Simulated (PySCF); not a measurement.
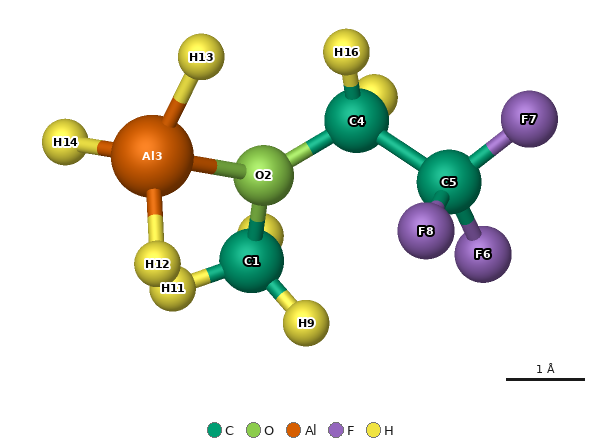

The input geometry of run 1 (ball-and-stick view, seen at a tilt; atoms are numbered from 1 in the order of the input). Sticks mark near contacts. Bond lengths as drawn: Al–H 1.57 to 1.58 Å, Al–O 1.90 Å, C–C 1.53 Å, C–F 1.33 to 1.34 Å, C–H 1.09 to 1.10 Å and C–O 1.40 to 1.42 Å.

## What a change does: NMR shielding calculation on C$_{3}$H$_{8}$AlF$_{3}$O

System: C$_{3}$H$_{8}$AlF$_{3}$O.
Method of run 1: GIAO PBE0/pcSseg-1 NMR shielding, non-relativistic, gas phase (PySCF 2.14.0).

The geometry comes from this level: GFN2-xTB. Text and figures count atoms from 1; the logs count them from 0 in places.

**Input file, run 1**
```
{"job": {"kind": "nmr", "xc": "PBE0", "basis": "pcSseg-1"}, "charge": 0, "multiplicity": 1}
C      0.344055     1.507646     0.246739
O      0.479110     0.142692    -0.108643
Al     1.942178    -0.752171     0.713697
C     -0.505159    -0.390329    -0.941581
C     -1.851521    -0.562734    -0.228244
F     -2.518909     0.598085    -0.108777
F     -2.648200    -1.386528    -0.916275
F     -1.710142    -1.057656     0.997037
H     -0.535444     1.681074     0.868829
H      0.303561     2.135140    -0.646955
H      1.242557     1.740326     0.820521
H      1.537376    -0.544980     2.215934
H      1.660838    -2.131120    -0.001055
H      3.063447     0.191531     0.135692
H     -0.662549     0.225574    -1.836442
H     -0.148795    -1.387606    -1.221887
```

The first line tells a small driver script what to run in PySCF; the rest is the geometry in Å.

Command:
```bash
OMP_NUM_THREADS=1 python <driver script> task.json out
```

Hardware: 1 CPU thread, shared host.

**Output (run 1)**
```
coarse grid: 14192 points
cycle   1  E = -735.3970400822  dE =  1.046e+00  |g| = 9.344e-01  |ddm| = 3.319e+00
cycle   2  E = -735.2497151306  dE =  1.473e-01  |g| = 1.390e+00  |ddm| = 1.134e+00
cycle   3  E = -735.5461830128  dE = -2.965e-01  |g| = 5.386e-02  |ddm| = 6.740e-01
cycle   4  E = -735.5465986575  dE = -4.156e-04  |g| = 2.765e-02  |ddm| = 5.136e-02
cycle   5  E = -735.5467122403  dE = -1.136e-04  |g| = 1.022e-02  |ddm| = 1.984e-02
cycle   6  E = -735.5467280591  dE = -1.582e-05  |g| = 2.137e-03  |ddm| = 6.591e-03
cycle   7  E = -735.5467288689  dE = -8.098e-07  |g| = 4.247e-04  |ddm| = 1.846e-03
final grid: 134512 points
cycle   8  E = -735.6220541979  dE = -4.507e-05  |g| = 1.058e-02  |ddm| = 2.432e-02
cycle   9  E = -735.6220373929  dE =  1.680e-05  |g| = 1.477e-02  |ddm| = 1.249e-02
cycle  10  E = -735.6220740509  dE = -3.666e-05  |g| = 1.076e-03  |ddm| = 7.364e-03
cycle  11  E = -735.6220742981  dE = -2.472e-07  |g| = 2.221e-04  |ddm| = 1.024e-03
cycle  12  E = -735.6220743073  dE = -9.137e-09  |g| = 9.123e-05  |ddm| = 2.008e-04
cycle  13  E = -735.6220743083  dE = -1.076e-09  |g| = 2.338e-05  |ddm| = 5.571e-05
cycle  14  E = -735.6220743084  dE = -8.890e-11  |g| = 4.199e-06  |ddm| = 1.720e-05
converged SCF energy = -735.6220743084

GIAO shielding tensors (ppm)
atom      isotropic    diamagn.    paramagn.     s11        s22        s33       span
  0 C      124.263     247.454    -123.190     92.924     99.288    180.578     87.654
  1 O      330.798     401.264     -70.466    303.801    337.190    351.404     47.603
  2 Al     395.816     795.986    -400.169    364.636    392.186    430.626     65.990
  3 C      112.112     246.666    -134.554     91.702     96.243    148.390     56.688
  4 C       54.926     244.916    -189.990     50.774     54.334     59.669      8.895
  5 F      244.683     474.754    -230.071    163.380    240.717    329.953    166.573
  6 F      258.020     469.177    -211.158    175.254    257.985    340.820    165.566
  7 F      262.339     475.423    -213.084    178.857    268.206    339.953    161.095
  8 H       27.560      30.683      -3.123     23.027     27.202     32.451      9.424
  9 H       28.230      29.886      -1.657     24.968     25.202     34.520      9.552
 10 H       27.091      30.021      -2.930     22.446     26.002     32.824     10.378
 11 H       27.277      30.612      -3.335     23.969     26.501     31.363      7.394
 12 H       27.553      30.671      -3.118     23.944     27.216     31.499      7.555
 13 H       27.290      30.321      -3.030     23.733     26.280     31.859      8.125
 14 H       27.852      29.543      -1.691     23.940     27.751     31.864      7.924
 15 H       26.631      29.481      -2.850     22.110     27.601     30.181      8.071
```

The input of run 2 differs as follows (lines with − go, lines with + come):
```diff
+"solvent": "dichloromethane"
+"pop": false
+"scf": {"guess": "sap"
+"conv": 1e-08}
```

Predict how the results change.

The total energy of run 2 is 8.2 kcal/mol lower: the change of the electrostatic solvation energy at this fixed geometry, without cavity or dispersion terms. The HOMO goes from −7.55 to −7.87 eV. The LUMO goes from 0.10 to 0.20 eV. The dipole moment goes from 4.19 to 4.97 D. Of all shieldings, the largest change is that of Al3, by +11.0 ppm. The reaction field of the continuum polarises the molecule further, so the dipole moment is larger in solution. The SCF takes 18 iterations against 14.

**Output (run 2)**
```
final grid: 134512 points
cycle   1  E = -696.2341049882  dE =  3.096e+01  |g| = 6.852e+00  |ddm| = 2.543e+01
cycle   2  E = -574.3201021794  dE =  1.219e+02  |g| = 2.605e+01  |ddm| = 2.987e+01
cycle   3  E = -676.6545909279  dE = -1.023e+02  |g| = 1.554e+01  |ddm| = 1.203e+01
cycle   4  E = -709.3578457916  dE = -3.270e+01  |g| = 1.024e+01  |ddm| = 7.950e+00
cycle   5  E = -709.7726070364  dE = -4.148e-01  |g| = 9.665e+00  |ddm| = 4.975e+00
cycle   6  E = -719.6759975815  dE = -9.903e+00  |g| = 7.207e+00  |ddm| = 5.127e+00
cycle   7  E = -727.6086377879  dE = -7.933e+00  |g| = 5.042e+00  |ddm| = 5.914e+00
cycle   8  E = -732.9651422101  dE = -5.357e+00  |g| = 2.868e+00  |ddm| = 3.898e+00
cycle   9  E = -735.0426126104  dE = -2.077e+00  |g| = 1.618e+00  |ddm| = 4.836e+00
cycle  10  E = -735.5523849911  dE = -5.098e-01  |g| = 6.462e-01  |ddm| = 1.643e+00
cycle  11  E = -735.6276959660  dE = -7.531e-02  |g| = 1.946e-01  |ddm| = 5.094e-01
cycle  12  E = -735.6345244829  dE = -6.829e-03  |g| = 6.056e-02  |ddm| = 1.360e-01
cycle  13  E = -735.6351123662  dE = -5.879e-04  |g| = 1.885e-02  |ddm| = 4.455e-02
cycle  14  E = -735.6351796356  dE = -6.727e-05  |g| = 4.273e-03  |ddm| = 1.462e-02
cycle  15  E = -735.6351830764  dE = -3.441e-06  |g| = 1.475e-03  |ddm| = 3.558e-03
cycle  16  E = -735.6351833784  dE = -3.020e-07  |g| = 2.943e-04  |ddm| = 8.435e-04
cycle  17  E = -735.6351833914  dE = -1.302e-08  |g| = 9.296e-05  |ddm| = 2.687e-04
cycle  18  E = -735.6351833926  dE = -1.189e-09  |g| = 2.790e-05  |ddm| = 6.496e-05
converged SCF energy = -735.6351833926

GIAO shielding tensors (ppm)
atom      isotropic    diamagn.    paramagn.     s11        s22        s33       span
  0 C      124.438     247.554    -123.115     92.684     98.828    181.804     89.120
  1 O      334.009     401.367     -67.358    306.405    341.013    354.608     48.203
  2 Al     406.787     795.593    -388.806    381.211    406.897    432.253     51.042
  3 C      112.607     246.585    -133.978     91.647     97.482    148.692     57.045
  4 C       54.365     245.258    -190.893     50.988     53.288     58.821      7.833
  5 F      245.753     474.819    -229.066    163.136    243.276    330.848    167.713
  6 F      260.247     469.288    -209.041    177.684    260.356    342.702    165.018
  7 F      267.051     475.844    -208.793    182.967    273.741    344.445    161.478
  8 H       27.426      30.482      -3.056     22.862     27.019     32.397      9.534
  9 H       27.784      29.390      -1.606     24.500     24.736     34.117      9.616
 10 H       27.197      30.021      -2.824     22.544     25.973     33.073     10.528
 11 H       27.660      31.085      -3.425     24.387     26.875     31.720      7.333
 12 H       27.802      31.014      -3.211     24.228     27.464     31.715      7.487
 13 H       27.650      30.744      -3.094     24.119     26.609     32.222      8.103
 14 H       27.302      28.792      -1.490     23.319     27.109     31.477      8.158
 15 H       26.587      29.293      -2.705     21.962     27.525     30.276      8.314
```

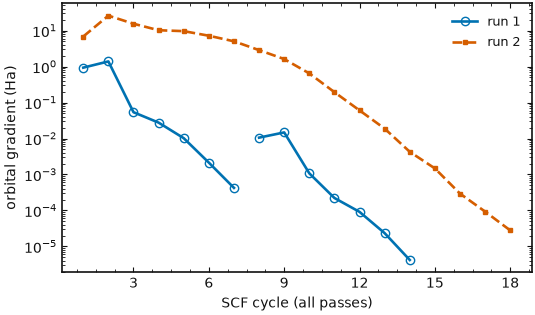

Convergence of the two runs: orbital gradient against the SCF cycle. A break in a curve parts two SCF passes (coarse and final grid). Run 1 takes 14 cycles in all, and run 2 takes 18.

**The two runs side by side**

```csv
quantity,run 1,run 2
outcome,converged,converged
total energy (hartree),−735.622074,−735.635183
HOMO (eV),−7.55,−7.87
LUMO (eV),0.10,0.20
dipole moment (D),4.19,4.97
shielding of O2 (ppm),330.8,334.0
shielding of Al3 (ppm),395.8,406.8
shielding of C5 (ppm),54.9,54.4
shielding of F6 (ppm),244.7,245.8
shielding of F7 (ppm),258.0,260.2
shielding of F8 (ppm),262.3,267.1
shielding of H15 (ppm),27.9,27.3
SCF iterations,14,18
basis functions,183,183
wall time (shared host),25 s,32 s
```

Hardware used for the timed runs behind this: one thread of Arm Neoverse V1. The machines were shared with other jobs.
